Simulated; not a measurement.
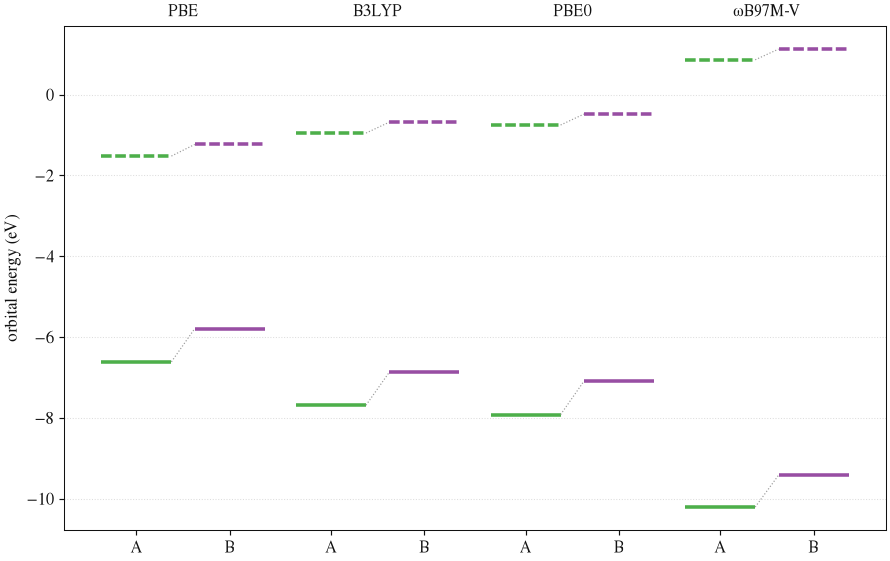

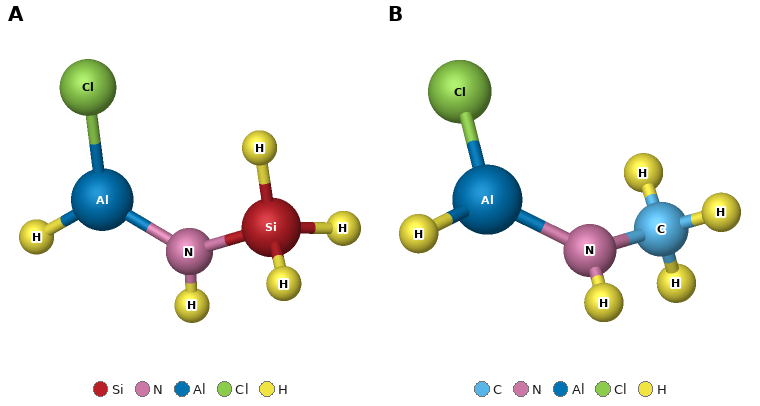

One change: A, AlSiNH₅Cl (SMILES [SiH3][NH][AlH][Cl]), becomes B, CH₅AlClN (SMILES C[NH][AlH][Cl]). SiH₃ on N is replaced by CH₃. HOMO (solid) and LUMO (dashed) computed in def2-TZVPP at PBE0-D4/def2-TZVP geometries, both minima by their frequencies, gas phase. Empty levels above zero depend strongly on the basis.

> What does the change do to HOMO and LUMO?

PBE: the HOMO rises by 0.82 eV, the LUMO rises by 0.29 eV, and the separation goes from 5.09 to 4.56 eV. B3LYP: the HOMO rises by 0.82 eV, the LUMO rises by 0.27 eV, and the separation goes from 6.74 to 6.19 eV. PBE0: the HOMO rises by 0.83 eV, the LUMO rises by 0.27 eV, and the separation goes from 7.17 to 6.61 eV. ωB97M-V: the HOMO rises by 0.79 eV, the LUMO rises by 0.26 eV, and the separation goes from 11.07 to 10.55 eV.

> Do the functionals agree on the effect?

They agree on the direction for both levels; the HOMO shift lies between 0.79 and 0.83 eV and the LUMO shift between 0.26 and 0.29 eV, while the separations themselves differ by up to 6.0 eV between functionals.

Note: one conformer of each flexible molecule.
